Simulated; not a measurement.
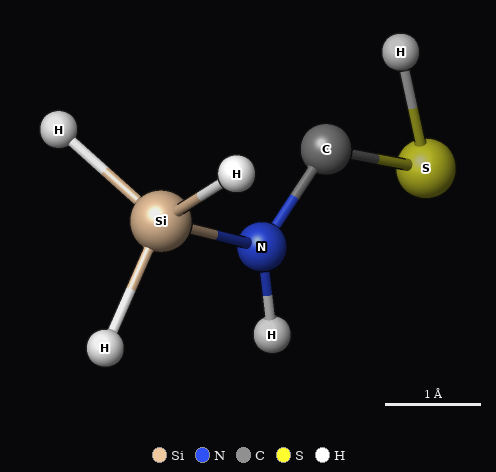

Figure 1. The input geometry (ball-and-stick view, seen at a tilt).

Run report: CH₅NSSi, molecular dynamics (part 1 of 3)

CH₅NSSi, computed with RKS PBE0-D4/def2-SVP.

It belongs to a series of runs on one base structure; here: dynamics from the highest image of the converged band.

**What the program printed**
```
Engine: dft, aarch64-unknown-linux-gnu
Functional definition: PBE0
  parameter a = 0.25
  parameter kappa = 0.804
  parameter beta = 0.06672455060314922
  exchange = (1 - a)*pbe_x(kappa = kappa, mu = beta*pi^2/3) + a*exact_x
  correlation = pbe_c(beta = beta)
955 factors; integrals over basis functions are off by at most 2.9e-4 eV
mean field evaluation 1: about -21296.4680 eV, gradient 4.3e1 eV
mean field evaluation 2: about -21287.2936 eV, gradient 7.3e1 eV
mean field evaluation 4: about -21300.6239 eV, gradient 4.1e0 eV
mean field evaluation 8: about -21300.6925 eV, gradient 3.2e-1 eV
mean field evaluation 16: about -21300.6927 eV, gradient 2.5e-5 eV
mean field -21300.69274181 eV, -782.7860201334 hartree, gradient 2.5e-5 eV, S^2 0.000000; 0 other end points of the search recorded, 0 dependent functions left out
the calculation of the forces begins
reference -21300.69276568 eV, -782.7860210107 hartree; 24, 24 occupied and 65, 65 virtual orbitals, 955 factors
md step     0: t =     0.00 fs  T =   100.0 K  F+E_penalty+E_count = -21300.85372555 eV  E_kin = 0.090482 eV  conserved = -21300.76324355 eV  (27 SCF iters)
these checks for a lower state are left out or cut short: starts, cluster_reference, orbital_swaps, neighbouring_geometries, increment
955 factors; integrals over basis functions are off by at most 2.9e-4 eV
mean field -21300.69204988 eV, -782.7859947054 hartree, gradient 2.1e-5 eV, S^2 0.000000; 0 other end points of the search recorded, 0 dependent functions left out
the calculation of the forces begins
reference -21300.69207374 eV, -782.7859955824 hartree; 24, 24 occupied and 65, 65 virtual orbitals, 955 factors
md step     1: t =     0.50 fs  T =    99.2 K  F+E_penalty+E_count = -21300.85299368 eV  E_kin = 0.089762 eV  conserved = -21300.76323162 eV  (25 SCF iters)
[... from here on the SCF iterations and repeated set-up lines of each step are left out, up to the last step ...]
md step     2: t =     1.00 fs  T =    96.9 K  F+E_penalty+E_count = -21300.85085668 eV  E_kin = 0.087660 eV  conserved = -21300.76319660 eV  (25 SCF iters)
md step     3: t =     1.50 fs  T =    93.6 K  F+E_penalty+E_count = -21300.84786860 eV  E_kin = 0.084724 eV  conserved = -21300.76314501 eV  (25 SCF iters)
md step     4: t =     2.00 fs  T =    90.4 K  F+E_penalty+E_count = -21300.84484634 eV  E_kin = 0.081761 eV  conserved = -21300.76308575 eV  (25 SCF iters)
md step     5: t =     2.50 fs  T =    88.1 K  F+E_penalty+E_count = -21300.84272897 eV  E_kin = 0.079701 eV  conserved = -21300.76302785 eV  (26 SCF iters)
md step     6: t =     3.00 fs  T =    87.8 K  F+E_penalty+E_count = -21300.84243505 eV  E_kin = 0.079457 eV  conserved = -21300.76297813 eV  (26 SCF iters)
md step     7: t =     3.50 fs  T =    90.4 K  F+E_penalty+E_count = -21300.84475690 eV  E_kin = 0.081817 eV  conserved = -21300.76293950 eV  (26 SCF iters)
md step     8: t =     4.00 fs  T =    96.6 K  F+E_penalty+E_count = -21300.85032039 eV  E_kin = 0.087412 eV  conserved = -21300.76290833 eV  (26 SCF iters)
md step     9: t =     4.50 fs  T =   106.9 K  F+E_penalty+E_count = -21300.85963213 eV  E_kin = 0.096756 eV  conserved = -21300.76287651 eV  (26 SCF iters)
md step    10: t =     5.00 fs  T =   122.0 K  F+E_penalty+E_count = -21300.87320658 eV  E_kin = 0.110374 eV  conserved = -21300.76283294 eV  (31 SCF iters)
md step    11: t =     5.50 fs  T =   142.6 K  F+E_penalty+E_count = -21300.89175276 eV  E_kin = 0.128990 eV  conserved = -21300.76276325 eV  (30 SCF iters)
md step    12: t =     6.00 fs  T =   169.9 K  F+E_penalty+E_count = -21300.91639500 eV  E_kin = 0.153740 eV  conserved = -21300.76265500 eV  (31 SCF iters)
md step    13: t =     6.50 fs  T =   206.0 K  F+E_penalty+E_count = -21300.94888148 eV  E_kin = 0.186384 eV  conserved = -21300.76249737 eV  (31 SCF iters)
md step    14: t =     7.00 fs  T =   253.6 K  F+E_penalty+E_count = -21300.99175844 eV  E_kin = 0.229474 eV  conserved = -21300.76228484 eV  (31 SCF iters)
md step    15: t =     7.50 fs  T =   316.6 K  F+E_penalty+E_count = -21301.04847666 eV  E_kin = 0.286457 eV  conserved = -21300.76201928 eV  (30 SCF iters)
md step    16: t =     8.00 fs  T =   399.7 K  F+E_penalty+E_count = -21301.12339703 eV  E_kin = 0.361683 eV  conserved = -21300.76171411 eV  (30 SCF iters)
md step    17: t =     8.50 fs  T =   508.6 K  F+E_penalty+E_count = -21301.22163005 eV  E_kin = 0.460228 eV  conserved = -21300.76140225 eV  (30 SCF iters, 3 dispersion substeps)
md step    18: t =     9.00 fs  T =   649.3 K  F+E_penalty+E_count = -21301.34859937 eV  E_kin = 0.587455 eV  conserved = -21300.76114429 eV  (31 SCF iters, 3 dispersion substeps)
md step    19: t =     9.50 fs  T =   826.9 K  F+E_penalty+E_count = -21301.50921354 eV  E_kin = 0.748186 eV  conserved = -21300.76102769 eV  (29 SCF iters, 3 dispersion substeps)
md step    20: t =    10.00 fs  T =  1045.0 K  F+E_penalty+E_count = -21301.70664353 eV  E_kin = 0.945498 eV  conserved = -21300.76114579 eV  (31 SCF iters, 3 dispersion substeps)
md step    21: t =    10.50 fs  T =  1303.5 K  F+E_penalty+E_count = -21301.94097021 eV  E_kin = 1.179410 eV  conserved = -21300.76156008 eV  (32 SCF iters, 3 dispersion substeps)
md step    22: t =    11.00 fs  T =  1598.0 K  F+E_penalty+E_count = -21302.20817849 eV  E_kin = 1.445899 eV  conserved = -21300.76227954 eV  (31 SCF iters, 3 dispersion substeps)
md step    23: t =    11.50 fs  T =  1919.1 K  F+E_penalty+E_count = -21302.49974408 eV  E_kin = 1.736414 eV  conserved = -21300.76333001 eV  (31 SCF iters, 3 dispersion substeps)
md step    24: t =    12.00 fs  T =  2251.5 K  F+E_penalty+E_count = -21302.80206589 eV  E_kin = 2.037219 eV  conserved = -21300.76484721 eV  (31 SCF iters, 3 dispersion substeps)
md step    25: t =    12.50 fs  T =  2572.7 K  F+E_penalty+E_count = -21303.09479515 eV  E_kin = 2.327821 eV  conserved = -21300.76697391 eV  (31 SCF iters, 3 dispersion substeps)
md step    26: t =    13.00 fs  T =  2851.7 K  F+E_penalty+E_count = -21303.34972755 eV  E_kin = 2.580243 eV  conserved = -21300.76948448 eV  (31 SCF iters, 3 dispersion substeps)
md step    27: t =    13.50 fs  T =  3053.5 K  F+E_penalty+E_count = -21303.53454775 eV  E_kin = 2.762890 eV  conserved = -21300.77165736 eV  (30 SCF iters, 3 dispersion substeps)
md step    28: t =    14.00 fs  T =  3149.5 K  F+E_penalty+E_count = -21303.62241044 eV  E_kin = 2.849701 eV  conserved = -21300.77270984 eV  (30 SCF iters, 3 dispersion substeps)
md step    29: t =    14.50 fs  T =  3127.0 K  F+E_penalty+E_count = -21303.60171399 eV  E_kin = 2.829345 eV  conserved = -21300.77236893 eV  (30 SCF iters, 3 dispersion substeps)
md step    30: t =    15.00 fs  T =  2993.1 K  F+E_penalty+E_count = -21303.47921052 eV  E_kin = 2.708253 eV  conserved = -21300.77095731 eV  (30 SCF iters, 3 dispersion substeps)
md step    31: t =    15.50 fs  T =  2770.2 K  F+E_penalty+E_count = -21303.27558133 eV  E_kin = 2.506540 eV  conserved = -21300.76904101 eV  (30 SCF iters, 3 dispersion substeps)
md step    32: t =    16.00 fs  T =  2487.6 K  F+E_penalty+E_count = -21303.01791170 eV  E_kin = 2.250797 eV  conserved = -21300.76711457 eV  (30 SCF iters, 3 dispersion substeps)
md step    33: t =    16.50 fs  T =  2174.8 K  F+E_penalty+E_count = -21302.73326782 eV  E_kin = 1.967791 eV  conserved = -21300.76547715 eV  (30 SCF iters, 3 dispersion substeps)
md step    34: t =    17.00 fs  T =  1857.2 K  F+E_penalty+E_count = -21302.44465571 eV  E_kin = 1.680408 eV  conserved = -21300.76424768 eV  (30 SCF iters, 3 dispersion substeps)
md step    35: t =    17.50 fs  T =  1552.4 K  F+E_penalty+E_count = -21302.16805406 eV  E_kin = 1.404686 eV  conserved = -21300.76336834 eV  (31 SCF iters, 3 dispersion substeps)
md step    36: t =    18.00 fs  T =  1271.9 K  F+E_penalty+E_count = -21301.91354497 eV  E_kin = 1.150799 eV  conserved = -21300.76274582 eV  (31 SCF iters, 3 dispersion substeps)
md step    37: t =    18.50 fs  T =  1024.2 K  F+E_penalty+E_count = -21301.68908914 eV  E_kin = 0.926729 eV  conserved = -21300.76236047 eV  (31 SCF iters, 3 dispersion substeps)
md step    38: t =    19.00 fs  T =   815.7 K  F+E_penalty+E_count = -21301.50016742 eV  E_kin = 0.738023 eV  conserved = -21300.76214444 eV  (26 SCF iters, 3 dispersion substeps)
md step    39: t =    19.50 fs  T =   649.7 K  F+E_penalty+E_count = -21301.34984332 eV  E_kin = 0.587823 eV  conserved = -21300.76202042 eV  (31 SCF iters, 3 dispersion substeps)
md step    40: t =    20.00 fs  T =   528.2 K  F+E_penalty+E_count = -21301.23986625 eV  E_kin = 0.477937 eV  conserved = -21300.76192926 eV  (31 SCF iters, 3 dispersion substeps)
md step    41: t =    20.50 fs  T =   452.8 K  F+E_penalty+E_count = -21301.17157618 eV  E_kin = 0.409745 eV  conserved = -21300.76183120 eV  (31 SCF iters, 3 dispersion substeps)
md step    42: t =    21.00 fs  T =   425.2 K  F+E_penalty+E_count = -21301.14643850 eV  E_kin = 0.384733 eV  conserved = -21300.76170599 eV  (31 SCF iters, 3 dispersion substeps)
md step    43: t =    21.50 fs  T =   447.3 K  F+E_penalty+E_count = -21301.16624473 eV  E_kin = 0.404691 eV  conserved = -21300.76155344 eV  (31 SCF iters, 3 dispersion substeps)
md step    44: t =    22.00 fs  T =   521.4 K  F+E_penalty+E_count = -21301.23312259 eV  E_kin = 0.471730 eV  conserved = -21300.76139247 eV  (30 SCF iters, 3 dispersion substeps)
md step    45: t =    22.50 fs  T =   650.6 K  F+E_penalty+E_count = -21301.34993475 eV  E_kin = 0.588664 eV  conserved = -21300.76127082 eV  (32 SCF iters, 3 dispersion substeps)
md step    46: t =    23.00 fs  T =   838.6 K  F+E_penalty+E_count = -21301.52014217 eV  E_kin = 0.758788 eV  conserved = -21300.76135384 eV  (31 SCF iters, 3 dispersion substeps)
md step    47: t =    23.50 fs  T =  1085.0 K  F+E_penalty+E_count = -21301.74359773 eV  E_kin = 0.981690 eV  conserved = -21300.76190757 eV  (31 SCF iters, 3 dispersion substeps)
md step    48: t =    24.00 fs  T =  1380.5 K  F+E_penalty+E_count = -21302.01234087 eV  E_kin = 1.249093 eV  conserved = -21300.76324809 eV  (30 SCF iters, 3 dispersion substeps)
md step    49: t =    24.50 fs  T =  1704.2 K  F+E_penalty+E_count = -21302.30762648 eV  E_kin = 1.541981 eV  conserved = -21300.76564513 eV  (30 SCF iters, 3 dispersion substeps)
md step    50: t =    25.00 fs  T =  2020.2 K  F+E_penalty+E_count = -21302.59685200 eV  E_kin = 1.827935 eV  conserved = -21300.76891713 eV  (30 SCF iters, 3 dispersion substeps)
md step    51: t =    25.50 fs  T =  2282.1 K  F+E_penalty+E_count = -21302.83674017 eV  E_kin = 2.064932 eV  conserved = -21300.77180838 eV  (30 SCF iters, 3 dispersion substeps)
md step    52: t =    26.00 fs  T =  2452.6 K  F+E_penalty+E_count = -21302.99107337 eV  E_kin = 2.219122 eV  conserved = -21300.77195112 eV  (30 SCF iters, 3 dispersion substeps)
md step    53: t =    26.50 fs  T =  2534.0 K  F+E_penalty+E_count = -21303.06102299 eV  E_kin = 2.292846 eV  conserved = -21300.76817659 eV  (30 SCF iters, 3 dispersion substeps)
md step    54: t =    27.00 fs  T =  2577.6 K  F+E_penalty+E_count = -21303.09631570 eV  E_kin = 2.332283 eV  conserved = -21300.76403317 eV  (29 SCF iters, 3 dispersion substeps)
md step    55: t =    27.50 fs  T =  2633.6 K  F+E_penalty+E_count = -21303.14786024 eV  E_kin = 2.382919 eV  conserved = -21300.76494159 eV  (27 SCF iters, 3 dispersion substeps)
md step    56: t =    28.00 fs  T =  2688.4 K  F+E_penalty+E_count = -21303.20244949 eV  E_kin = 2.432510 eV  conserved = -21300.76993985 eV  (27 SCF iters, 3 dispersion substeps)
md step    57: t =    28.50 fs  T =  2676.7 K  F+E_penalty+E_count = -21303.19518324 eV  E_kin = 2.421912 eV  conserved = -21300.77327091 eV  (30 SCF iters, 3 dispersion substeps)
md step    58: t =    29.00 fs  T =  2550.9 K  F+E_penalty+E_count = -21303.08072860 eV  E_kin = 2.308132 eV  conserved = -21300.77259635 eV  (28 SCF iters, 3 dispersion substeps)
md step    59: t =    29.50 fs  T =  2317.3 K  F+E_penalty+E_count = -21302.86636143 eV  E_kin = 2.096767 eV  conserved = -21300.76959401 eV  (31 SCF iters, 3 dispersion substeps)
md step    60: t =    30.00 fs  T =  2018.1 K  F+E_penalty+E_count = -21302.59246509 eV  E_kin = 1.826053 eV  conserved = -21300.76641186 eV  (32 SCF iters, 3 dispersion substeps)
md step    61: t =    30.50 fs  T =  1701.6 K  F+E_penalty+E_count = -21302.30365326 eV  E_kin = 1.539613 eV  conserved = -21300.76404042 eV  (32 SCF iters, 3 dispersion substeps)
md step    62: t =    31.00 fs  T =  1405.3 K  F+E_penalty+E_count = -21302.03409996 eV  E_kin = 1.271509 eV  conserved = -21300.76259074 eV  (32 SCF iters, 3 dispersion substeps)
md step    63: t =    31.50 fs  T =  1153.0 K  F+E_penalty+E_count = -21301.80514785 eV  E_kin = 1.043299 eV  conserved = -21300.76184907 eV  (32 SCF iters, 3 dispersion substeps)
md step    64: t =    32.00 fs  T =   957.2 K  F+E_penalty+E_count = -21301.62768110 eV  E_kin = 0.866127 eV  conserved = -21300.76155386 eV  (32 SCF iters, 3 dispersion substeps)
md step    65: t =    32.50 fs  T =   822.4 K  F+E_penalty+E_count = -21301.50559241 eV  E_kin = 0.744105 eV  conserved = -21300.76148782 eV  (32 SCF iters, 3 dispersion substeps)
md step    66: t =    33.00 fs  T =   749.1 K  F+E_penalty+E_count = -21301.43932395 eV  E_kin = 0.677785 eV  conserved = -21300.76153924 eV  (30 SCF iters, 3 dispersion substeps)
md step    67: t =    33.50 fs  T =   736.2 K  F+E_penalty+E_count = -21301.42779414 eV  E_kin = 0.666120 eV  conserved = -21300.76167387 eV  (31 SCF iters, 3 dispersion substeps)
md step    68: t =    34.00 fs  T =   781.4 K  F+E_penalty+E_count = -21301.46893398 eV  E_kin = 0.707012 eV  conserved = -21300.76192208 eV  (32 SCF iters, 3 dispersion substeps)
md step    69: t =    34.50 fs  T =   880.6 K  F+E_penalty+E_count = -21301.55916549 eV  E_kin = 0.796746 eV  conserved = -21300.76241904 eV  (31 SCF iters, 3 dispersion substeps)
md step    70: t =    35.00 fs  T =  1025.0 K  F+E_penalty+E_count = -21301.69085584 eV  E_kin = 0.927455 eV  conserved = -21300.76340074 eV  (31 SCF iters, 3 dispersion substeps)
md step    71: t =    35.50 fs  T =  1197.7 K  F+E_penalty+E_count = -21301.84890673 eV  E_kin = 1.083708 eV  conserved = -21300.76519830 eV  (31 SCF iters, 3 dispersion substeps)
md step    72: t =    36.00 fs  T =  1369.0 K  F+E_penalty+E_count = -21302.00691109 eV  E_kin = 1.238717 eV  conserved = -21300.76819371 eV  (30 SCF iters, 3 dispersion substeps)
md step    73: t =    36.50 fs  T =  1492.9 K  F+E_penalty+E_count = -21302.12318765 eV  E_kin = 1.350802 eV  conserved = -21300.77238536 eV  (30 SCF iters, 3 dispersion substeps)
md step    74: t =    37.00 fs  T =  1511.6 K  F+E_penalty+E_count = -21302.14393688 eV  E_kin = 1.367728 eV  conserved = -21300.77620867 eV  (27 SCF iters, 3 dispersion substeps)
md step    75: t =    37.50 fs  T =  1387.5 K  F+E_penalty+E_count = -21302.03059564 eV  E_kin = 1.255467 eV  conserved = -21300.77512840 eV  (30 SCF iters, 3 dispersion substeps)
md step    76: t =    38.00 fs  T =  1172.0 K  F+E_penalty+E_count = -21301.82495027 eV  E_kin = 1.060474 eV  conserved = -21300.76447655 eV  (30 SCF iters, 3 dispersion substeps)
md step    77: t =    38.50 fs  T =  1048.0 K  F+E_penalty+E_count = -21301.69919398 eV  E_kin = 0.948285 eV  conserved = -21300.75090852 eV  (30 SCF iters, 3 dispersion substeps)
md step    78: t =    39.00 fs  T =  1207.5 K  F+E_penalty+E_count = -21301.84496505 eV  E_kin = 1.092557 eV  conserved = -21300.75240831 eV  (30 SCF iters, 3 dispersion substeps)
md step    79: t =    39.50 fs  T =  1625.4 K  F+E_penalty+E_count = -21302.23957500 eV  E_kin = 1.470676 eV  conserved = -21300.76889914 eV  (30 SCF iters, 3 dispersion substeps)
md step    80: t =    40.00 fs  T =  2066.9 K  F+E_penalty+E_count = -21302.65127578 eV  E_kin = 1.870163 eV  conserved = -21300.78111301 eV  (31 SCF iters, 3 dispersion substeps)
md step    81: t =    40.50 fs  T =  2329.9 K  F+E_penalty+E_count = -21302.88974177 eV  E_kin = 2.108145 eV  conserved = -21300.78159707 eV  (31 SCF iters, 3 dispersion substeps)
md step    82: t =    41.00 fs  T =  2373.4 K  F+E_penalty+E_count = -21302.92358071 eV  E_kin = 2.147530 eV  conserved = -21300.77605042 eV  (31 SCF iters, 3 dispersion substeps)
md step    83: t =    41.50 fs  T =  2260.9 K  F+E_penalty+E_count = -21302.81594014 eV  E_kin = 2.045742 eV  conserved = -21300.77019831 eV  (30 SCF iters, 3 dispersion substeps)
md step    84: t =    42.00 fs  T =  2075.0 K  F+E_penalty+E_count = -21302.64363490 eV  E_kin = 1.877546 eV  conserved = -21300.76608859 eV  (30 SCF iters, 3 dispersion substeps)
md step    85: t =    42.50 fs  T =  1878.8 K  F+E_penalty+E_count = -21302.46367938 eV  E_kin = 1.699936 eV  conserved = -21300.76374321 eV  (30 SCF iters, 3 dispersion substeps)
md step    86: t =    43.00 fs  T =  1710.2 K  F+E_penalty+E_count = -21302.31017449 eV  E_kin = 1.547445 eV  conserved = -21300.76272949 eV  (30 SCF iters, 3 dispersion substeps)
md step    87: t =    43.50 fs  T =  1583.5 K  F+E_penalty+E_count = -21302.19524895 eV  E_kin = 1.432807 eV  conserved = -21300.76244191 eV  (30 SCF iters, 3 dispersion substeps)
md step    88: t =    44.00 fs  T =  1500.0 K  F+E_penalty+E_count = -21302.11980706 eV  E_kin = 1.357240 eV  conserved = -21300.76256671 eV  (30 SCF iters, 3 dispersion substeps)
md step    89: t =    44.50 fs  T =  1458.2 K  F+E_penalty+E_count = -21302.08242423 eV  E_kin = 1.319426 eV  conserved = -21300.76299810 eV  (30 SCF iters, 3 dispersion substeps)
md step    90: t =    45.00 fs  T =  1451.5 K  F+E_penalty+E_count = -21302.07695446 eV  E_kin = 1.313375 eV  conserved = -21300.76357917 eV  (30 SCF iters, 3 dispersion substeps)
md step    91: t =    45.50 fs  T =  1470.4 K  F+E_penalty+E_count = -21302.09465706 eV  E_kin = 1.330456 eV  conserved = -21300.76420071 eV  (30 SCF iters, 3 dispersion substeps)
md step    92: t =    46.00 fs  T =  1504.7 K  F+E_penalty+E_count = -21302.12624330 eV  E_kin = 1.361463 eV  conserved = -21300.76478033 eV  (26 SCF iters, 3 dispersion substeps)
md step    93: t =    46.50 fs  T =  1545.0 K  F+E_penalty+E_count = -21302.16323401 eV  E_kin = 1.397979 eV  conserved = -21300.76525467 eV  (30 SCF iters, 3 dispersion substeps)
md step    94: t =    47.00 fs  T =  1584.1 K  F+E_penalty+E_count = -21302.19889661 eV  E_kin = 1.433312 eV  conserved = -21300.76558413 eV  (30 SCF iters, 3 dispersion substeps)
md step    95: t =    47.50 fs  T =  1616.7 K  F+E_penalty+E_count = -21302.22855017 eV  E_kin = 1.462779 eV  conserved = -21300.76577165 eV  (30 SCF iters, 3 dispersion substeps)
md step    96: t =    48.00 fs  T =  1639.7 K  F+E_penalty+E_count = -21302.24946157 eV  E_kin = 1.483655 eV  conserved = -21300.76580663 eV  (30 SCF iters, 3 dispersion substeps)
md step    97: t =    48.50 fs  T =  1656.4 K  F+E_penalty+E_count = -21302.26459769 eV  E_kin = 1.498763 eV  conserved = -21300.76583435 eV  (30 SCF iters, 3 dispersion substeps)
md step    98: t =    49.00 fs  T =  1670.7 K  F+E_penalty+E_count = -21302.27807000 eV  E_kin = 1.511655 eV  conserved = -21300.76641492 eV  (30 SCF iters, 3 dispersion substeps)
md step    99: t =    49.50 fs  T =  1674.2 K  F+E_penalty+E_count = -21302.28299037 eV  E_kin = 1.514868 eV  conserved = -21300.76812200 eV  (30 SCF iters, 3 dispersion substeps)
md step   100: t =    50.00 fs  T =  1643.0 K  F+E_penalty+E_count = -21302.25824262 eV  E_kin = 1.486633 eV  conserved = -21300.77160913 eV  (30 SCF iters, 3 dispersion substeps)
md step   101: t =    50.50 fs  T =  1531.4 K  F+E_penalty+E_count = -21302.16217946 eV  E_kin = 1.385684 eV  conserved = -21300.77649555 eV  (30 SCF iters, 3 dispersion substeps)
md step   102: t =    51.00 fs  T =  1287.0 K  F+E_penalty+E_count = -21301.94359569 eV  E_kin = 1.164510 eV  conserved = -21300.77908530 eV  (30 SCF iters, 3 dispersion substeps)
md step   103: t =    51.50 fs  T =   916.4 K  F+E_penalty+E_count = -21301.60096916 eV  E_kin = 0.829217 eV  conserved = -21300.77175184 eV  (30 SCF iters, 3 dispersion substeps)
md step   104: t =    52.00 fs  T =   584.9 K  F+E_penalty+E_count = -21301.28254222 eV  E_kin = 0.529229 eV  conserved = -21300.75331289 eV  (30 SCF iters, 3 dispersion substeps)
md step   105: t =    52.50 fs  T =   582.0 K  F+E_penalty+E_count = -21301.27055553 eV  E_kin = 0.526641 eV  conserved = -21300.74391441 eV  (31 SCF iters, 3 dispersion substeps)
md step   106: t =    53.00 fs  T =  1033.3 K  F+E_penalty+E_count = -21301.69432042 eV  E_kin = 0.934960 eV  conserved = -21300.75936049 eV  (31 SCF iters, 3 dispersion substeps)
md step   107: t =    53.50 fs  T =  1715.3 K  F+E_penalty+E_count = -21302.33191576 eV  E_kin = 1.552001 eV  conserved = -21300.77991492 eV  (30 SCF iters, 3 dispersion substeps)
md step   108: t =    54.00 fs  T =  2296.7 K  F+E_penalty+E_count = -21302.86474294 eV  E_kin = 2.078090 eV  conserved = -21300.78665278 eV  (31 SCF iters, 3 dispersion substeps)
md step   109: t =    54.50 fs  T =  2618.0 K  F+E_penalty+E_count = -21303.15158906 eV  E_kin = 2.368847 eV  conserved = -21300.78274224 eV  (31 SCF iters, 3 dispersion substeps)
md step   110: t =    55.00 fs  T =  2694.7 K  F+E_penalty+E_count = -21303.21457017 eV  E_kin = 2.438173 eV  conserved = -21300.77639684 eV  (29 SCF iters, 3 dispersion substeps)
```

Run time: the PBE0-D4/def2-SVP dynamics run behind this (9 atoms in its input) needed 5.9 min (wall time) on 2 threads of Arm Neoverse V2, with a peak memory of 0.17 GiB. Command: `dft run input.yaml --threads 2 --pin off --max-ram 3072MiB --backend cpu --events-out ev --progress --plain --runs-dir out`. The host was shared, so the time is rough. The program was a development build.
